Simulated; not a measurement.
# Sc2Al: one candidate of a structure search

The task: take a trial cell of Sc2Al to zero force and stress, then test the end with a random kick.

Computed with an electronic-structure code (DFT PBE, scalar-relativistic, plane waves, PAW, unless a step's input says otherwise).

## (1) The system as given

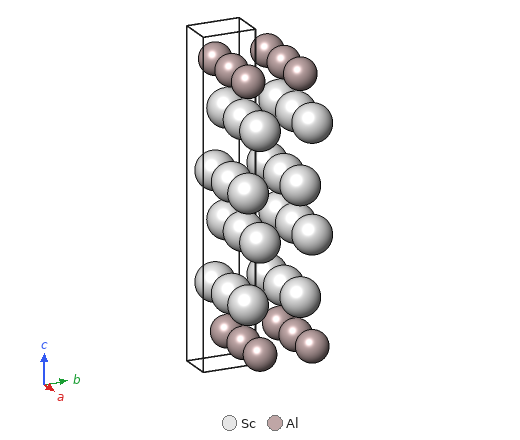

The starting structure, seen slightly off an axis (scandium white, aluminium light grey). 3×2×1 cells are drawn.

Coordinates:

```cif
data_structure
_symmetry_space_group_name_H-M 'P 1'
_symmetry_Int_Tables_number 1
_cell_length_a 2.9462
_cell_length_b 2.9462
_cell_length_c 13.9751
_cell_angle_alpha 90.000
_cell_angle_beta 90.000
_cell_angle_gamma 120.000
_cell_volume 105.06
loop_
_atom_site_label
_atom_site_type_symbol
_atom_site_fract_x
_atom_site_fract_y
_atom_site_fract_z
_atom_site_occupancy
Sc1 Sc 0.33333 0.66667 0.75000 1
Sc2 Sc 0.33333 0.66667 0.41667 1
Sc3 Sc 0.66667 0.33333 0.25000 1
Sc4 Sc 0.66667 0.33333 0.58333 1
Al1 Al 0.33333 0.66667 0.08333 1
Al2 Al 0.66667 0.33333 0.91667 1
```

The start is an ordering of an alloy on its end members' structure types: elements ordered on the sites of the Tb type, Al/Sc on Tb (P-3m1, No. 164).

## (2) Probe: one point on a coarse mesh

File input.yaml:

```yaml
crystal:
  lattice:
    - [2.94624312, 0.0, 0.0]
    - [-1.47312156, 2.55152139, 0.0]
    - [0.0, 0.0, 13.97505987]
  atoms:
    - { symbol: Sc, position: [0.33333333, 0.66666667, 0.75] }
    - { symbol: Sc, position: [0.33333333, 0.66666667, 0.41666667] }
    - { symbol: Sc, position: [0.66666667, 0.33333333, 0.25] }
    - { symbol: Sc, position: [0.66666667, 0.33333333, 0.58333333] }
    - { symbol: Al, position: [0.33333333, 0.66666667, 0.08333333] }
    - { symbol: Al, position: [0.66666667, 0.33333333, 0.91666667] }
basis:
  ecutwfc: 420
kpoints:
  mp_grid: { grid: [6, 6, 2] }
hamiltonian:
  xc: pbe
scf:
  occupations: { method: gaussian, width: 0.1 }
  lower_state_search: "off"
output:
  forces: true
  stress: true
  eigenvalues: true
```

Started as:

```
$ dft run input.yaml --threads 1 --pin off --max-ram 2560MiB --backend cpu --events-out ev --progress --plain --runs-dir out
```

Log, shortened:

```text
[...]
SCF converged after 7 iterations
Free energy (F): -9616.996089 eV
[...]
E sigma→0 (E₀):  -9616.979116 eV
Entropy (-TS):   -0.033947 eV (-5.658 meV/atom)
Fermi energy:    11.607024 eV
[...]
--- Forces (eV/Å), atoms counted from 1 ---
  atom   1  Sc    -0.00000000    -0.00000000     0.98091151
  atom   2  Sc    -0.00000000    -0.00000000    -0.07970683
  atom   3  Sc    -0.00000000     0.00000000    -0.98091151
  atom   4  Sc     0.00000000     0.00000000     0.07970683
  atom   5  Al     0.00000000    -0.00000000    -0.72980026
  atom   6  Al     0.00000000     0.00000000     0.72980026
[...]
--- Stress (GPa, compression-positive) ---
       20.442385       0.000000       0.000000
        0.000000      20.442385      -0.000000
        0.000000      -0.000000      18.248663
  P = ⅓ Tr σ = 19.7111 GPa (197.111 kbar)
--- Band table (eV; the first three rows and the last of 14) ---
[...]
```

Wall time 0.92 s (1 thread of AMD EPYC 9R45 (Zen 5), shared host); peak memory 0.42 GiB.

Read-out: pressure 19.7 GPa, largest force 0.98 eV/Å, gap on this mesh none (metal). A guess like this is first relaxed loosely on the coarse mesh.

## (3) Rough relaxation on the coarse mesh

Changes to input.yaml since step 2:

```diff
@@ -25 +25,6 @@
   eigenvalues: true
+relax:
+  adjacent_minimum: "off"
+  f_tol: 0.04
+  max_steps: 70
+  cell: { stress_tol: 0.4 }
```

Started as:

```
$ dft run input.yaml --threads 1 --pin off --max-ram 2560MiB --backend cpu --events-out ev --progress --plain --runs-dir out
```

Log:

```text
Warning: RAYON_NUM_THREADS=1 ignored (pool sized by the plan → 1); use --threads N
Engine: dft, x86_64-unknown-linux-gnu
Pseudopotentials: kind: paw
Pseudopotential: Sc, paw, valence charge 11, recommended cutoff 420 eV (normal), Sc.paw
Pseudopotential: Al, paw, valence charge 3, recommended cutoff 420 eV (normal), Al.paw
Functional definition: PBE
  parameter kappa = 0.804
  parameter beta = 0.06672455060314922
  exchange = pbe_x(kappa = kappa, mu = beta*pi^2/3)
  correlation = pbe_c(beta = beta)
Crystal: 6 atoms, lattice volume = 105.056 Å³
Basis set: ecut = 420 eV, 2027 PW (Γ), exchange–correlation on 40×40×192 points (8 copies of the dense FFT grid, shifted against one another)
Bands: 31, of which v1, the nominal top of the filled ones, is band 25 counted from 1 (24 counted from 0)
Symmetry: 12 space group operations
Space group: P-3m1 (ITA 164), of the structure as read, at distance tolerance 4.7e-5 Å
k-points: 14 of 72
Non-local potential: Sc, projectors of the file, l = 0: 3, l = 1: 2, l = 2: 3, l = 3: 1
Non-local potential: Al, projectors of the file, l = 0: 2, l = 1: 2, l = 2: 1
PAW form: soft (Blöchl's): semilocal exchange-correlation on the pseudo side does not see the compensation charge
PAW one-centre angular grid: Sc, 590 points (default); XC on 64 Gauss nodes
PAW one-centre angular grid: Al, 110 points (default); XC on 64 Gauss nodes
Initial density: superposition of atomic densities (neutral atoms: chi_scale 0, normalization atom), corrected by the library's trained network
Initial wavefunctions: pseudopotential atomic-orbital guess
Functional: x = pbe(κ = 0.804, μ = 0.2195149727645171), c = pbe(β = 0.06672455060314922)
SCF iter   1: F=—  HF=-9617.169541 eV  |F-HF|=—  |Δ(HF+E_count)|=         —  Δρ=1.62e-2  dr2=6.79e0  ethr=1.77e-3  ⟨swp⟩=6.1  Hψ=1832  notcnv=0
preconditioner: auto → Kerker (q_TF=auto, 2.411 Å⁻¹)  [metal: Δε(μ)=0.097 eV  Ē_g=3.406 eV  σ=0.100 eV  W_gap=0.47  n_scr=10 (ndim 8)  ℏωp=15.4 eV  f_vac=0.000  D(μ)=7.80/eV (n_scr^D=94)]
SCF iter   2: F=—  HF=-9617.051429 eV  |F-HF|=—  |Δ(HF+E_count)|=   1.18e-1  Δρ=7.05e-3  dr2=1.51e0  ethr=1.77e-3  ⟨swp⟩=1.4  Hψ=559  notcnv=0  defer=2
SCF iter   3: F=—  HF=-9617.004741 eV  |F-HF|=—  |Δ(HF+E_count)|=   4.67e-2  Δρ=2.38e-3  dr2=1.68e-1  ethr=1.77e-3  ⟨swp⟩=1.0  Hψ=425  notcnv=0  defer=2
SCF iter   4: F=—  HF=-9616.996061 eV  |F-HF|=—  |Δ(HF+E_count)|=   8.68e-3  Δρ=4.94e-4  dr2=7.03e-4  ethr=3.36e-4  ⟨swp⟩=1.3  Hψ=541  notcnv=0  defer=8
SCF iter   5: F=—  HF=-9616.996154 eV  |F-HF|=—  |Δ(HF+E_count)|=   9.34e-5  Δρ=1.34e-4  dr2=2.30e-5  ethr=1.41e-6  ⟨swp⟩=2.1  Hψ=518  notcnv=0  defer=9
SCF iter   6: F=—  HF=-9616.996090 eV  |F-HF|=—  |Δ(HF+E_count)|=   6.40e-5  Δρ=3.41e-5  dr2=2.69e-6  ethr=4.60e-8  ⟨swp⟩=2.9  Hψ=752  notcnv=0  defer=9
SCF iter   7: F=-9616.996089 eV  HF=-9616.996090 eV  |F-HF|=7.32e-8  |Δ(HF+E_count)|=   4.25e-7  Δρ=6.97e-6  dr2=9.34e-8  ethr=2.00e-10  ⟨swp⟩=6.3  Hψ=1961  notcnv=0
SCF 1 converged in 7 iterations: F = -9616.996089 eV  dr2 = 9.34e-8
relax step   1: F+E_penalty+E_count = -9616.99608948 eV  Δ(F+E_penalty+E_count) = +0.000e0 eV  max|allowed force component| = 9.809e-1 eV/Å  Δτ_max = 0.0000 Å  P = +19.711 GPa  Ω = 105.056 Å³  (7 SCF iters, dr2 threshold 1.00e-7 eV, accepted)
Crystal: 6 atoms, lattice volume = 120.290 Å³
Basis set: ecut = 420 eV, 2341 PW (Γ), exchange–correlation on 40×40×192 points (8 copies of the dense FFT grid, shifted against one another)
Initial density: handed on by an earlier stage of this run
Initial wavefunctions: those handed on with the density
SCF iter   1: F=—  HF=-9618.864421 eV  |F-HF|=—  |Δ(HF+E_count)|=         —  Δρ=1.88e-2  dr2=1.42e1  ethr=3.10e-3  ⟨swp⟩=7.7  Hψ=1854  notcnv=0
preconditioner: auto → Kerker (q_TF=auto, 2.357 Å⁻¹)  [metal: Δε(μ)=0.034 eV  Ē_g=3.575 eV  σ=0.100 eV  W_gap=0.19  n_scr=16 (ndim 8)  ℏωp=14.4 eV  f_vac=0.000  D(μ)=6.00/eV (n_scr^D=66)]
SCF iter   2: F=—  HF=-9618.570270 eV  |F-HF|=—  |Δ(HF+E_count)|=   2.94e-1  Δρ=9.96e-3  dr2=4.47e0  ethr=3.10e-3  ⟨swp⟩=1.4  Hψ=560  notcnv=0  defer=2
SCF iter   3: F=—  HF=-9618.401939 eV  |F-HF|=—  |Δ(HF+E_count)|=   1.68e-1  Δρ=2.51e-3  dr2=1.51e-1  ethr=3.10e-3  ⟨swp⟩=1.9  Hψ=570  notcnv=0  defer=2
SCF iter   4: F=—  HF=-9618.392228 eV  |F-HF|=—  |Δ(HF+E_count)|=   9.71e-3  Δρ=8.32e-4  dr2=3.48e-3  ethr=3.01e-4  ⟨swp⟩=2.0  Hψ=583  notcnv=0  defer=5
SCF iter   5: F=—  HF=-9618.392231 eV  |F-HF|=—  |Δ(HF+E_count)|=   2.80e-6  Δρ=2.81e-4  dr2=2.77e-4  ethr=6.95e-6  ⟨swp⟩=1.6  Hψ=478  notcnv=0  defer=5
SCF iter   6: F=—  HF=-9618.392318 eV  |F-HF|=—  |Δ(HF+E_count)|=   8.66e-5  Δρ=7.89e-5  dr2=1.96e-5  ethr=5.55e-7  ⟨swp⟩=1.4  Hψ=444  notcnv=0  defer=5
SCF iter   7: F=-9618.392316 eV  HF=-9618.392316 eV  |F-HF|=2.95e-7  |Δ(HF+E_count)|=   1.58e-6  Δρ=1.57e-5  dr2=5.37e-7  ethr=1.20e-9  ⟨swp⟩=7.4  Hψ=1956  notcnv=0
SCF 2 converged in 7 iterations: F = -9618.392316 eV  dr2 = 5.37e-7
relax step   2: F+E_penalty+E_count = -9618.39231591 eV  Δ(F+E_penalty+E_count) = -1.396e0 eV  max|allowed force component| = 5.006e-1 eV/Å  Δτ_max = 0.0935 Å  P = +6.293 GPa  Ω = 120.290 Å³  energy of the carried Pulay correction = -4.165e-3 eV  (7 SCF iters, dr2 threshold 6.00e-7 eV, accepted)
Crystal: 6 atoms, lattice volume = 128.769 Å³
Basis set: ecut = 420 eV, 2545 PW (Γ), exchange–correlation on 40×40×192 points (8 copies of the dense FFT grid, shifted against one another)
SCF iter   1: F=—  HF=-9619.011335 eV  |F-HF|=—  |Δ(HF+E_count)|=         —  Δρ=1.67e-2  dr2=1.06e1  ethr=3.10e-3  ⟨swp⟩=9.4  Hψ=2080  notcnv=0
preconditioner: auto → Kerker (q_TF=auto, 2.330 Å⁻¹)  [metal: Δε(μ)=0.028 eV  Ē_g=3.377 eV  σ=0.100 eV  W_gap=0.15  n_scr=28 (ndim 8)  ℏωp=13.9 eV  f_vac=0.000  D(μ)=7.67/eV (n_scr^D=80)]
SCF iter   2: F=—  HF=-9618.803504 eV  |F-HF|=—  |Δ(HF+E_count)|=   2.08e-1  Δρ=7.63e-3  dr2=2.74e0  ethr=3.10e-3  ⟨swp⟩=1.1  Hψ=548  notcnv=0
SCF iter   3: F=—  HF=-9618.716886 eV  |F-HF|=—  |Δ(HF+E_count)|=   8.66e-2  Δρ=1.67e-3  dr2=5.28e-2  ethr=3.10e-3  ⟨swp⟩=1.3  Hψ=441  notcnv=0
SCF iter   4: F=—  HF=-9618.713377 eV  |F-HF|=—  |Δ(HF+E_count)|=   3.51e-3  Δρ=5.04e-4  dr2=2.04e-3  ethr=1.06e-4  ⟨swp⟩=1.4  Hψ=555  notcnv=0  defer=5
SCF iter   5: F=—  HF=-9618.713275 eV  |F-HF|=—  |Δ(HF+E_count)|=   1.02e-4  Δρ=1.58e-4  dr2=6.57e-5  ethr=4.09e-6  ⟨swp⟩=2.0  Hψ=500  notcnv=0  defer=5
SCF iter   6: F=—  HF=-9618.713014 eV  |F-HF|=—  |Δ(HF+E_count)|=   2.60e-4  Δρ=3.57e-5  dr2=1.39e-5  ethr=1.31e-7  ⟨swp⟩=2.0  Hψ=505  notcnv=0  defer=5
SCF iter   7: F=-9618.713013 eV  HF=-9618.713014 eV  |F-HF|=4.18e-8  |Δ(HF+E_count)|=   7.21e-7  Δρ=6.55e-6  dr2=7.70e-8  ethr=1.20e-9  ⟨swp⟩=7.2  Hψ=1765  notcnv=0
SCF 3 converged in 7 iterations: F = -9618.713013 eV  dr2 = 7.70e-8
relax step   3: F+E_penalty+E_count = -9618.71301346 eV  Δ(F+E_penalty+E_count) = -3.207e-1 eV  max|allowed force component| = 8.441e-2 eV/Å  Δτ_max = 0.1355 Å  P = +1.493 GPa  Ω = 128.769 Å³  energy of the carried Pulay correction = -6.249e-3 eV  (7 SCF iters, dr2 threshold 6.00e-7 eV, accepted)
Crystal: 6 atoms, lattice volume = 131.569 Å³
Basis set: ecut = 420 eV, 2629 PW (Γ), exchange–correlation on 40×40×192 points (8 copies of the dense FFT grid, shifted against one another)
iter 1 solved again at ethr=7.08e-4 eV; its pass at ethr=3.10e-3 eV (dr2=3.54e-1 eV) is discarded
SCF iter   1: F=—  HF=-9618.740758 eV  |F-HF|=—  |Δ(HF+E_count)|=         —  Δρ=2.88e-3  dr2=3.56e-1  ethr=7.08e-4  ⟨swp⟩=1.0  Hψ=2307  notcnv=0
preconditioner: auto → Kerker (q_TF=auto, 2.322 Å⁻¹)  [metal: Δε(μ)=0.013 eV  Ē_g=3.212 eV  σ=0.100 eV  W_gap=0.07  n_scr=28 (ndim 8)  ℏωp=13.7 eV  f_vac=0.000  D(μ)=8.90/eV (n_scr^D=94)]
SCF iter   2: F=—  HF=-9618.733440 eV  |F-HF|=—  |Δ(HF+E_count)|=   7.32e-3  Δρ=1.41e-3  dr2=9.74e-2  ethr=7.08e-4  ⟨swp⟩=1.0  Hψ=434  notcnv=0
SCF iter   3: F=—  HF=-9618.729814 eV  |F-HF|=—  |Δ(HF+E_count)|=   3.63e-3  Δρ=3.03e-4  dr2=2.50e-3  ethr=1.95e-4  ⟨swp⟩=1.0  Hψ=434  notcnv=0
SCF iter   4: F=—  HF=-9618.729703 eV  |F-HF|=—  |Δ(HF+E_count)|=   1.11e-4  Δρ=9.63e-5  dr2=1.96e-5  ethr=4.99e-6  ⟨swp⟩=1.3  Hψ=452  notcnv=0
SCF iter   5: F=—  HF=-9618.729535 eV  |F-HF|=—  |Δ(HF+E_count)|=   1.68e-4  Δρ=2.60e-5  dr2=1.59e-6  ethr=3.91e-8  ⟨swp⟩=2.1  Hψ=552  notcnv=0
SCF iter   6: F=-9618.729535 eV  HF=-9618.729535 eV  |F-HF|=6.24e-8  |Δ(HF+E_count)|=   2.37e-7  Δρ=6.05e-6  dr2=8.86e-8  ethr=1.20e-9  ⟨swp⟩=7.1  Hψ=1727  notcnv=0
SCF 4 converged in 6 iterations: F = -9618.729535 eV  dr2 = 8.86e-8
relax step   4: F+E_penalty+E_count = -9618.72953464 eV  Δ(F+E_penalty+E_count) = -1.652e-2 eV  max|allowed force component| = 2.487e-2 eV/Å  Δτ_max = 0.0214 Å  P = +0.167 GPa  Ω = 131.569 Å³  energy of the carried Pulay correction = -6.906e-3 eV  (6 SCF iters, dr2 threshold 6.00e-7 eV, accepted)
Basis set: ecut = 420 eV, 2629 PW (Γ), exchange–correlation on 48×48×200 points (8 copies of the dense FFT grid, shifted against one another)
Initial wavefunctions: pseudopotential atomic-orbital guess (no wavefunctions were taken with the density)
iter 1 solved again at ethr=5.96e-7 eV; its pass at ethr=3.10e-3 eV (dr2=2.98e-4 eV) is discarded
SCF iter   1: F=—  HF=-9618.740008 eV  |F-HF|=—  |Δ(HF+E_count)|=         —  Δρ=2.41e-4  dr2=3.08e-5  ethr=5.96e-7  ⟨swp⟩=3.0  Hψ=2848  notcnv=0
preconditioner: auto → Kerker (q_TF=auto, 2.322 Å⁻¹)  [metal: Δε(μ)=0.021 eV  Ē_g=3.174 eV  σ=0.100 eV  W_gap=0.12  n_scr=28 (ndim 8)  ℏωp=13.7 eV  f_vac=0.000  D(μ)=8.96/eV (n_scr^D=94)]
SCF iter   2: F=—  HF=-9618.740015 eV  |F-HF|=—  |Δ(HF+E_count)|=   7.07e-6  Δρ=1.27e-4  dr2=6.95e-6  ethr=6.16e-8  ⟨swp⟩=1.1  Hψ=436  notcnv=0
SCF iter   3: F=—  HF=-9618.740026 eV  |F-HF|=—  |Δ(HF+E_count)|=   1.10e-5  Δρ=1.07e-5  dr2=5.05e-8  ethr=1.39e-8  ⟨swp⟩=2.0  Hψ=518  notcnv=0
SCF iter   4: F=—  HF=-9618.740024 eV  |F-HF|=—  |Δ(HF+E_count)|=   2.09e-6  Δρ=2.67e-6  dr2=4.78e-9  ethr=1.01e-10  ⟨swp⟩=2.0  Hψ=543  notcnv=0
iter 5 did not close the SCF: its close was put off for the readings that it lacked (scf_convergence_deferred on its scf_iter line)
SCF iter   5: F=-9618.740024 eV  HF=-9618.740024 eV  |F-HF|=5.33e-10  |Δ(HF+E_count)|=   2.82e-9  Δρ=5.09e-7  dr2=8.31e-10  ethr=9.56e-12  ⟨swp⟩=2.0  Hψ=539  notcnv=0
SCF iter   6: F=-9618.740024 eV  HF=-9618.740024 eV  |F-HF|=9.09e-12  |Δ(HF+E_count)|=  6.55e-11  Δρ=9.05e-8  dr2=2.05e-11  ethr=1.66e-12  ⟨swp⟩=2.1  Hψ=1156  notcnv=0
SCF 5 converged in 6 iterations: F = -9618.740024 eV  dr2 = 2.05e-11
relax step   5: F+E_penalty+E_count = -9618.74002380 eV  Δ(F+E_penalty+E_count) = -1.049e-2 eV  max|allowed force component| = 2.549e-2 eV/Å  Δτ_max = 0.0000 Å  P = +0.233 GPa  Ω = 131.569 Å³  stress off target by 3.08e-1 GPa  SCF on the basis re-selected at this cell (its energy is not comparable with the rows above)  (6 SCF iters)
basis re-selected at this cell: Δ(F+E_penalty+E_count) = -1.049e-2 eV, ΔP = +0.067 GPa vs the last step (what re-selecting the basis moved, of the pressure what is left beyond the Pulay correction that the steps carried, after the strain that the cell walked since its last selection, with what the two solves' SCF thresholds leave and, on support functions, any second-order correction that the steps lacked; it is no measure of the basis error at this ecutwfc). The dense FFT grid was sized anew with the basis: this SCF ran on 24×24×100 points, the steps before it on 20×20×96, so part of this shift can come from that change (see relax.cell in the input reference). This SCF's stress stands 3.08e-1 GPa from its target on what of the cell is left free (relax.cell.stress_tol is 4.00e-1 GPa) and its largest allowed force component is 2.55e-2 eV/Å (relax.f_tol is 4.00e-2 eV/Å): within both
SCF converged after 6 iterations
Free energy (F): -9618.740024 eV
Harris-Foulkes:  -9618.740024 eV  (|F-HF|=9.09e-12)
Internal energy: -9618.695248 eV  (E = F + TS)
E sigma→0 (E₀):  -9618.717636 eV
Entropy (-TS):   -0.044775 eV (-7.463 meV/atom)
Fermi energy:    8.863580 eV
--- Per-component energies (eV) ---
  E_band       = -660.151720
  E_kinetic    = 1086.460261
  E_local      = -5289.672686  (includes V_loc(G=0)·N_el)
  E_nonlocal   = 353.917704
  E_hartree    = 2116.781664
  E_xc         = -495.391813
  E_vxc        = -572.679126  (∫ρ·V_xc dr)
  E_paw        = -4756.729119  (= ΣΔE_a)
  E_vpaw       = -471.741305  (= ΣTr[D̂ρ^β])
  E_aug_tail   = 0.000032  (compensation charges beyond the density's cutoff)
  E_ewald      = -2634.061291
  E_smearing   = -0.044775  (= −TS)
  E_closure    = -0.000000  (closes the sum)
  Σ components = -9618.740024   (vs F -9618.740024, Δ=0.00e0)
--- Forces (eV/Å), atoms counted from 1 ---
  atom   1  Sc     0.00000000    -0.00000000     0.02548650
  atom   2  Sc     0.00000000    -0.00000000     0.00605210
  atom   3  Sc     0.00000000     0.00000000    -0.02548650
  atom   4  Sc     0.00000000     0.00000000    -0.00605210
  atom   5  Al     0.00000000    -0.00000000     0.00509900
  atom   6  Al     0.00000000     0.00000000    -0.00509900
  max |Σ_I F_I| component: 8.10e-18 eV/Å
--- Stress (GPa, compression-positive) ---
        0.308295      -0.000000      -0.000000
       -0.000000       0.308295       0.000000
       -0.000000       0.000000       0.082945
  P = ⅓ Tr σ = 0.2332 GPa (2.332 kbar)
--- Band table (eV; the first three rows and the last of 14) ---
  k-point 0: bands = ["-40.4653", "-40.4644", "-40.3702", "-40.3346", "-19.2471", "-19.1884", "-19.0226", "-18.8942", "-18.8942", "-18.8935", "-18.8935", "-18.8482", "-18.8116", "-18.8116", "-18.7821", "-18.7821", "-0.2134", "2.4467", "3.9105", "5.3103", "5.3910", "7.1692", "8.1561", "9.3843", "9.7488", "10.3310", "10.5273", "10.5273", "10.5494", "10.5494", "10.6486"]
  k-point 1: bands = ["-40.4653", "-40.4644", "-40.3702", "-40.3346", "-19.2470", "-19.1884", "-19.0226", "-18.8942", "-18.8942", "-18.8935", "-18.8935", "-18.8482", "-18.8116", "-18.8116", "-18.7821", "-18.7821", "-0.2131", "2.4284", "4.2122", "4.4939", "6.3591", "6.6346", "8.2440", "9.3386", "9.8326", "10.2940", "10.5272", "10.5272", "10.5489", "10.5489", "10.6495"]
  k-point 2: bands = ["-40.4524", "-40.4518", "-40.3567", "-40.3251", "-19.2157", "-19.1737", "-19.0411", "-18.9904", "-18.9687", "-18.9164", "-18.9152", "-18.9052", "-18.8610", "-18.8395", "-18.8344", "-18.7988", "0.3089", "2.9722", "4.5322", "5.8420", "5.8992", "7.7008", "8.2326", "9.2093", "9.5611", "9.8821", "10.0252", "10.2516", "10.4582", "10.5971", "10.8984"]
  k-point 13: bands = ["-40.4072", "-40.4072", "-40.3003", "-40.3003", "-19.1671", "-19.1671", "-19.1532", "-19.1462", "-19.1334", "-19.1334", "-19.0651", "-19.0211", "-19.0211", "-19.0021", "-18.8963", "-18.8963", "5.5762", "5.5762", "6.4330", "7.5423", "7.5423", "8.0426", "8.3872", "8.4352", "8.4609", "8.4960", "8.4960", "8.8820", "8.8820", "9.6229", "9.6229"]
--- Relaxed structure (4 steps of the walk, 4 accepted, 1 SCFs on fresh bases) ---
  F+E_penalty+E_count = -9618.74002380 eV   max|allowed force component| = 2.549e-2 eV/Å   (the final SCF, on the basis selected at the relaxed cell)
  cell:  # Å, volume = 131.5689 Å³
    - [3.210696541693043, 0.0, 2.405093173050397e-34]
    - [-1.6053482708465214, 2.780544768949018, -8.729458042150544e-33]
    - [1.140819671079864e-33, -4.715387973796772e-32, 14.737510306127419]
  atoms:
    - { symbol: Sc, position: [0.33333333333333337, 0.6666666666666667, 0.7679187965375814] }
    - { symbol: Sc, position: [0.33333333333333337, 0.6666666666666667, 0.41096444669044846] }
    - { symbol: Sc, position: [0.6666666666666667, 0.33333333333333337, 0.23208120346241864] }
    - { symbol: Sc, position: [0.6666666666666667, 0.33333333333333337, 0.5890355533095518] }
    - { symbol: Al, position: [0.33333333333333337, 0.6666666666666667, 0.07292925293638129] }
    - { symbol: Al, position: [0.6666666666666667, 0.33333333333333337, 0.9270707470636189] }
```

Wall time 4.9 s (1 thread of AMD EPYC 9R45 (Zen 5), shared host); peak memory 0.47 GiB.

The steps of the relaxation:

| step | energy from step 1 (eV/cell) | largest force component (eV/Å) | pressure (GPa) | volume (Å³) |
| --- | --- | --- | --- | --- |
| 1 | 0.0000 | 0.9809 | 19.71 | 105.06 |
| 2 | -1.3962 | 0.5006 | 6.29 | 120.29 |
| 3 | -1.7169 | 0.0844 | 1.49 | 128.77 |
| 4 | -1.7334 | 0.0249 | 0.17 | 131.57 |
| 5 | -1.7439 | 0.0255 | 0.23 | 131.57 |

Step 1 is the start. Step 5 repeats the geometry before it on a plane-wave basis chosen anew for that cell, so its energy need not be comparable with the rows above.

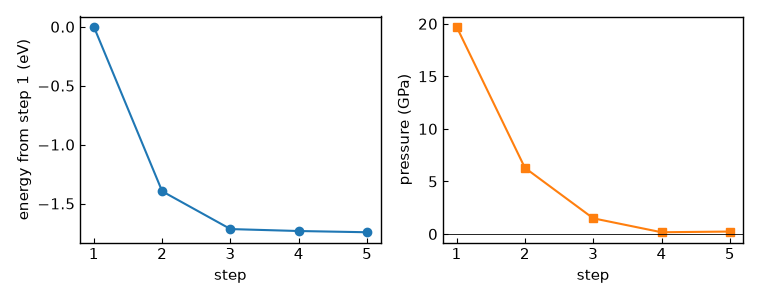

Energy and pressure along the relaxation.

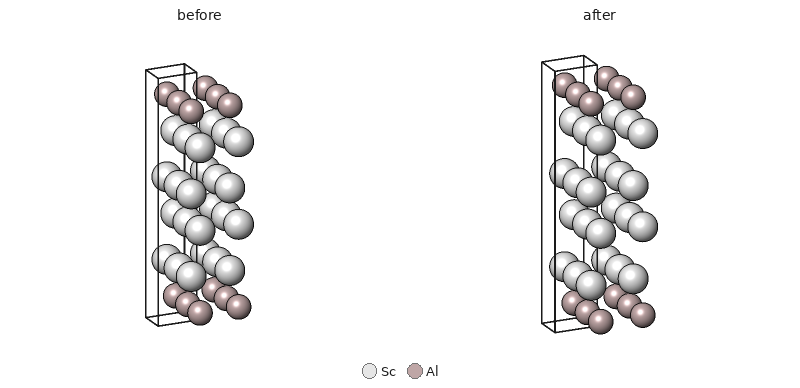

The structure before (left) and after (right) the relaxation, drawn at the same scale.

|  | before | after | change |
| --- | --- | --- | --- |
| a (Å) | 2.946 | 3.211 | +9.0 % |
| b (Å) | 2.946 | 3.211 | +9.0 % |
| c (Å) | 13.975 | 14.738 | +5.5 % |
| volume (Å³/atom) | 17.51 | 21.93 | +25.2 % |
| shortest distance (Å) | 2.884 | 2.838 | -1.6 % |
| space group (0.01 Å) | P-3m1 | P-3m1 | same |

Forces and stress were held to the start's 12 operations: a distortion of lower symmetry was not tested.

(Continued in part 2 of 4.)
